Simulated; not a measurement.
## Electronic structure of TaN (cell with a defect) in real space

```
Ta N
1.0
    -4.39329    4.37497    4.37497
     4.39329   -4.37497    4.37497
     4.39329    4.37497   -4.37497
Ta N
15 15
Cartesian
  -0.0584 6.4666 2.1875
  0.0584 4.3750 4.2791
  4.4565 -2.0793 2.1874
  4.3301 4.3750 -4.2668
  2.1966 2.2614 -0.0739
  2.1966 0.0000 2.1875
  4.4565 2.0793 2.1875
  6.5899 2.1135 0.0739
  0.0584 4.3750 0.0959
  -0.0584 2.2834 2.1875
  2.1104 4.3750 2.1875
  4.3301 4.3750 -0.1082
  2.1966 2.2615 4.4489
  -2.1104 4.3750 2.1875
  2.1967 6.4885 -0.0740
  2.1819 0.0000 4.3742
  6.5854 2.1254 2.1875
  2.2012 4.3750 -0.0621
  0.0000 2.1764 4.3861
  2.2114 2.1867 2.1875
  0.0000 0.0000 6.5625
  4.3933 2.1986 4.3639
  2.1819 0.0000 0.0008
  2.2114 -2.1867 2.1875
  6.5945 0.0000 0.0621
  4.3933 -2.1986 4.3639
  6.5854 -2.1254 2.1875
  4.3621 4.3750 -2.1875
  4.3933 2.1986 0.0111
  4.4245 0.0000 2.1875
```

Theory: DFT PBE, scalar-relativistic, plane waves, PAW.

Core electrons are frozen (PAW), and the valence fields are smoothed inside the atomic spheres.

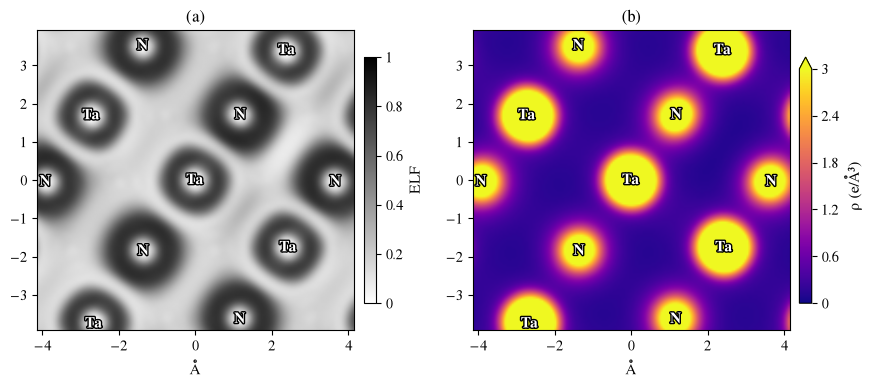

Figure 1. (a) electron localisation function; (b) valence pseudo-density on the (001) plane of the calculation cell.

What does the map show?

Answer. Atoms in the plane: Ta and N. Ta–N (2.08 Å): the density is about 0.75 e/Å³ at the midpoint; the ELF peaks at about 0.85 in the valence shell of N, 0.6 Å from its nucleus, and is about 0.20 at the midpoint (no shared electron pair shows on this line). Ta–N (2.11 Å): the density is about 0.67 e/Å³ at the midpoint; the ELF peaks at about 0.80 in the valence shell of N, 0.6 Å from its nucleus, and is about 0.20 at the midpoint (no localised pair shows between them). Ta–N (2.30 Å): ρ at the midpoint is about 0.46 e/Å³; the ELF peaks at about 0.80 in the valence shell of N, 0.7 Å from its nucleus, and is about 0.15 at the midpoint: no shared electron pair shows on this line. Ta–Ta (3.00 Å): ρ is about 0.28 e/Å³ halfway; the ELF is about 0.30 at the midpoint (no localised pair shows between them). Between the atoms the lowest density in this plane is 0.11 e/Å³. The features right at Ta lie inside the PAW spheres, where the map follows smoothed inner orbitals and isn't to be read closely.

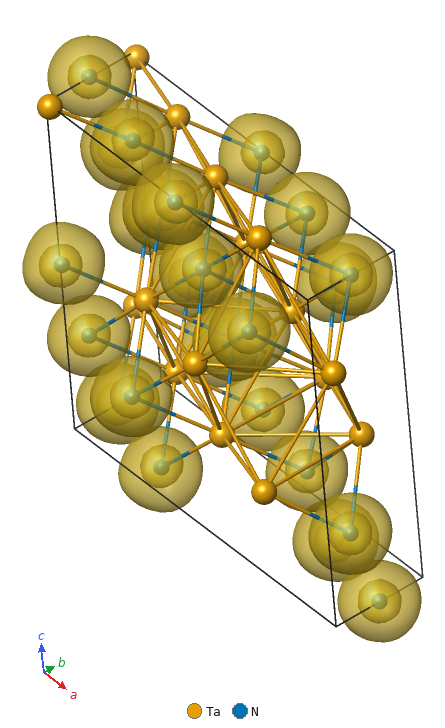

Figure 2. Isosurface of the electron localisation function at 0.7 (yellow), seen slightly off an axis. Only the valence region is drawn (cores and ρ < 0.01 e/Å³ removed). Sticks mark near contacts.

What do the ELF domains correspond to?

Answer. At this value the surface marks out 15 regions wrapped around N (the valence shell of each), counted in one cell of 30 atoms. Any copies at cell faces, edges or corners count once.


 Ta–Ta (2.93 Å): the ELF is about 0.40 at the midpoint.

Does the calculation make it a metal, or give it a gap?

Answer. It is gapless in this calculation (a metal or semimetal).

Time and hardware: the PBE cell relaxation behind this (30 atoms in its input) took 16 min of wall time on 8 threads of Arm Neoverse N1, with a peak memory of 2.9 GiB. The command was `dft run input.yaml --threads 8 --pin off --max-ram 14336MiB --backend cpu --events-out ev --progress --plain --runs-dir out`. The host was shared with other jobs. The program was a development build.
